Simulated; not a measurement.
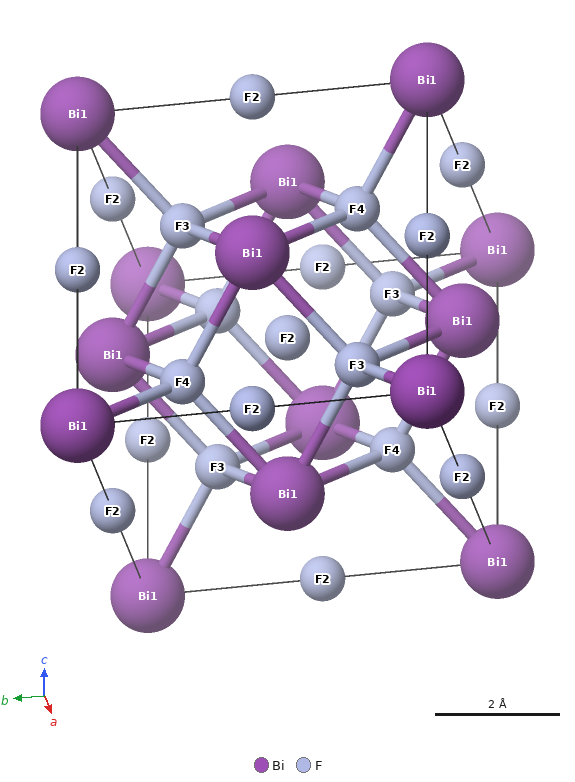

The structure (ball-and-stick view of the cell 4 times as large as that of the calculation, set on its symmetry axes, seen at an oblique angle; atoms are numbered from 1 in the order of the input).

BiF3: single-point calculation

System: BiF3 (Fm-3m, 4 atoms in the cell).
Method: DFT PBE, scalar-relativistic, plane waves, PAW, no spin polarisation.

The structure was built on a prototype by a generator; it need not be a known phase. Figures and captions count atoms from 1; the log counts them from 0 in places.

Input file
```yaml
crystal:
  lattice:
    - [0.0, 2.8926488408, 2.8926488408]
    - [2.8926488408, 0.0, 2.8926488408]
    - [2.8926488408, 2.8926488408, 0.0]
  atoms:
    - { symbol: Bi, position: [0.0, 0.0, 0.0] }
    - { symbol: F, position: [0.5, 0.5, 0.5] }
    - { symbol: F, position: [0.25, 0.25, 0.25] }
    - { symbol: F, position: [0.75, 0.75, 0.75] }
basis:
  ecutwfc: 420
kpoints:
  mp_grid: { grid: [6, 6, 6] }
hamiltonian:
  xc: pbe
scf:
  occupations: { method: gaussian, width: 0.1 }
output:
  forces: true
  stress: true
  eigenvalues: true
```

Run on 2 threads of Arm Neoverse V1, 24 GiB of memory available, shared host.

Command:
```bash
dft run input.yaml --threads 2 --pin off --max-ram 5632MiB --backend cpu --events-out ev --progress --plain --runs-dir out
```

The program's output
```
Engine: dft, aarch64-unknown-linux-gnu
Pseudopotentials: kind: paw
Pseudopotential: Bi, paw, valence charge 15, recommended cutoff 420 eV (normal), Bi.paw
Pseudopotential: F, paw, valence charge 7, recommended cutoff 420 eV (normal), F.paw
Functional definition: PBE
  parameter kappa = 0.804
  parameter beta = 0.06672455060314922
  exchange = pbe_x(kappa = kappa, mu = beta*pi^2/3)
  correlation = pbe_c(beta = beta)
Crystal: 4 atoms, lattice volume = 48.408 Å³
Basis set: ecut = 420 eV, 941 PW (Γ), exchange–correlation on 60×60×60 points (8 copies of the dense FFT grid, shifted against one another)
Bands: 22, of which v1, the nominal top of the filled ones, is band 18 counted from 1 (17 counted from 0)
Symmetry: 48 space group operations
Space group: Fm-3m (ITA 225), of the structure as read, at distance tolerance 3.6e-5 Å
k-points: 16 of 216
Non-local potential: Bi, projectors of the file, l = 0: 2, l = 1: 2, l = 2: 2, l = 3: 2
Non-local potential: F, projectors of the file, l = 0: 2, l = 1: 2, l = 2: 1
PAW form: soft (Blöchl's): semilocal exchange-correlation on the pseudo side does not see the compensation charge
PAW one-centre angular grid: Bi, 590 points (default); XC on 64 Gauss nodes
PAW one-centre angular grid: F, 110 points (default); XC on 64 Gauss nodes
Initial density: superposition of atomic densities (neutral atoms: chi_scale 0, normalization atom), corrected by the library's trained network
Initial wavefunctions: pseudopotential atomic-orbital guess
Functional: x = pbe(κ = 0.804, μ = 0.2195149727645171), c = pbe(β = 0.06672455060314922)
SCF iter   1: F=—  HF=-14821.931523 eV  |F-HF|=—  |Δ(HF+E_count)|=         —  Δρ=1.19e-3  dr2=4.48e-4  ethr=1.77e-3  ⟨swp⟩=5.4  Hψ=1570  notcnv=0
preconditioner: auto → none  [insulator: Δε(μ)=4.073 eV  Ē_g=18.871 eV  σ=0.100 eV  W_gap=1.00  n_scr=14 (ndim 8)  ℏωp=32.0 eV  f_vac=0.000  D(μ)=0.00/eV (n_scr^D=0)  ε∞_Penn≈3.9]
SCF iter   2: F=—  HF=-14821.931093 eV  |F-HF|=—  |Δ(HF+E_count)|=   4.30e-4  Δρ=5.79e-4  dr2=9.34e-5  ethr=1.24e-6  ⟨swp⟩=2.4  Hψ=796  notcnv=0
SCF iter   3: F=—  HF=-14821.931347 eV  |F-HF|=—  |Δ(HF+E_count)|=   2.54e-4  Δρ=2.02e-4  dr2=1.00e-5  ethr=2.59e-7  ⟨swp⟩=2.0  Hψ=639  notcnv=0
SCF iter   4: F=—  HF=-14821.931347 eV  |F-HF|=—  |Δ(HF+E_count)|=   6.75e-7  Δρ=6.28e-5  dr2=6.65e-7  ethr=2.78e-8  ⟨swp⟩=2.1  Hψ=538  notcnv=0
iter 5 did not close the SCF: its close was put off for the readings that it lacked (scf_convergence_deferred on its scf_iter line)
SCF iter   5: F=-14821.931349 eV  HF=-14821.931349 eV  |F-HF|=1.74e-9  |Δ(HF+E_count)|=   1.34e-6  Δρ=5.50e-6  dr2=7.80e-9  ethr=1.85e-9  ⟨swp⟩=2.0  Hψ=617  notcnv=0
SCF iter   6: F=-14821.931349 eV  HF=-14821.931349 eV  |F-HF|=2.16e-10  |Δ(HF+E_count)|=   1.46e-9  Δρ=1.33e-6  dr2=4.77e-10  ethr=2.17e-11  ⟨swp⟩=3.2  Hψ=1359  notcnv=0
SCF 1 converged in 6 iterations: F = -14821.931349 eV  dr2 = 4.77e-10
  greatest PAW one-centre occupation: 0.991 electrons in one spin orbital (limit 2), on the Bi atom at site 0 (counted from 0), in its partial waves of l = 2
```

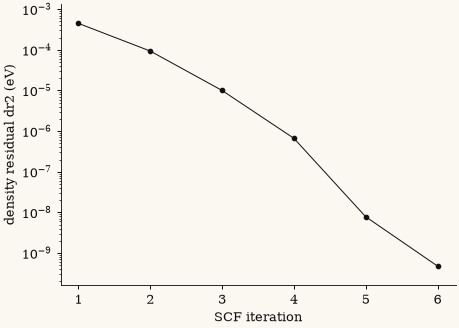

Convergence of the self-consistent field: density residual dr2 against the SCF iteration. The residual falls at every step.

```
SCF converged after 6 iterations
Free energy (F): -14821.931349 eV
Harris-Foulkes:  -14821.931349 eV  (|F-HF|=2.16e-10)
Internal energy: -14821.931349 eV  (E = F + TS)
E sigma→0 (E₀):  -14821.931349 eV
Fermi energy:    10.332234 eV
--- Per-component energies (eV) ---
  E_band       = -99.409814
  E_kinetic    = 918.205143
  E_local      = -2562.890071  (includes V_loc(G=0)·N_el)
  E_nonlocal   = 785.302082
  E_hartree    = 848.149071
  E_xc         = -392.092151
  E_vxc        = -452.497913  (∫ρ·V_xc dr)
  E_paw        = -11263.547312  (= ΣΔE_a)
  E_vpaw       = -483.833169  (= ΣTr[D̂ρ^β])
  E_aug_tail   = 0.005683  (compensation charges beyond the density's cutoff)
  E_ewald      = -3155.063793
  E_smearing   = -0.000000  (= −TS)
  E_closure    = 0.000000  (closes the sum)
  Σ components = -14821.931349   (vs F -14821.931349, Δ=0.00e0)
--- Forces (eV/Å), atoms counted from 1 ---
  atom   1  Bi    -0.00000000     0.00000000     0.00000000
  atom   2  F      0.00000000    -0.00000000    -0.00000000
  atom   3  F      0.00000000     0.00000000    -0.00000000
  atom   4  F      0.00000000     0.00000000    -0.00000000
  max |Σ_I F_I| component: 2.31e-17 eV/Å
--- Stress (GPa, compression-positive) ---
        0.058493       0.000000      -0.000000
        0.000000       0.058493       0.000000
        0.000000       0.000000       0.058493
  P = ⅓ Tr σ = 0.0585 GPa (0.585 kbar)
--- Band table (eV; the first three rows and the last of 16) ---
  k-point 0: bands = ["-13.7757", "-13.4614", "-13.4614", "-13.4614", "-13.4245", "-13.4245", "-12.7317", "-10.7344", "0.8127", "5.0279", "5.0279", "5.0279", "5.4926", "5.4926", "5.4926", "7.2458", "7.2458", "7.2458", "14.2037", "14.2037", "14.2037", "22.1077"]
  k-point 1: bands = ["-13.7220", "-13.5518", "-13.4565", "-13.4565", "-13.4244", "-13.4244", "-12.6078", "-10.7794", "0.4184", "4.6373", "4.9170", "4.9170", "5.3886", "5.3886", "5.9658", "7.4683", "7.4683", "7.8561", "13.6449", "14.1296", "14.1296", "22.5854"]
  k-point 2: bands = ["-13.8925", "-13.4513", "-13.4513", "-13.4196", "-13.4196", "-13.3147", "-12.4927", "-10.8759", "-0.3294", "4.5796", "4.7777", "4.7777", "5.1528", "5.1528", "6.8565", "7.8552", "7.8552", "8.0890", "13.0660", "14.0321", "14.0321", "23.5620"]
  k-point 15: bands = ["-13.9450", "-13.7044", "-13.4695", "-13.4192", "-13.4165", "-12.8141", "-12.4164", "-10.9700", "-1.0042", "3.7088", "3.7420", "4.9658", "6.1512", "6.2443", "6.5564", "7.5613", "8.0657", "8.2975", "13.3831", "14.4037", "14.7620", "21.8953"]
```

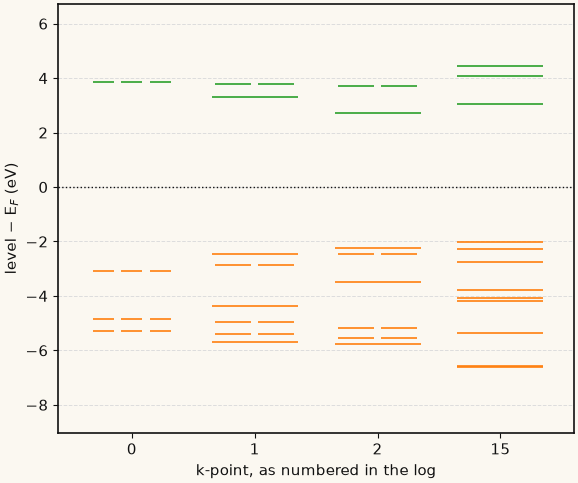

Kohn–Sham levels near the Fermi level (dotted) at the few k-points that the log prints; levels within 0.02 eV of each other stand side by side. Among these points the highest filled and lowest empty levels are 4.77 eV apart; the gap on the full mesh, 4.07 eV, has an edge at a point that isn't printed.

Summary

- outcome: converged
- space group (tolerance 0.01 Å): Fm-3m (225)
- electrons treated: 36
- free energy: −14821.9313 eV
- Fermi energy: 10.332 eV
- gap on the k-point mesh: 4.07 eV
- pressure: 0.06 GPa
- largest force (length of the vector): under 0.001 eV/Å
- wall time: 1.2 s (CPU time 1.7 s)
- peak memory: 0.29 GiB

Remarks

Spin–orbit coupling is left out, which matters for Bi.
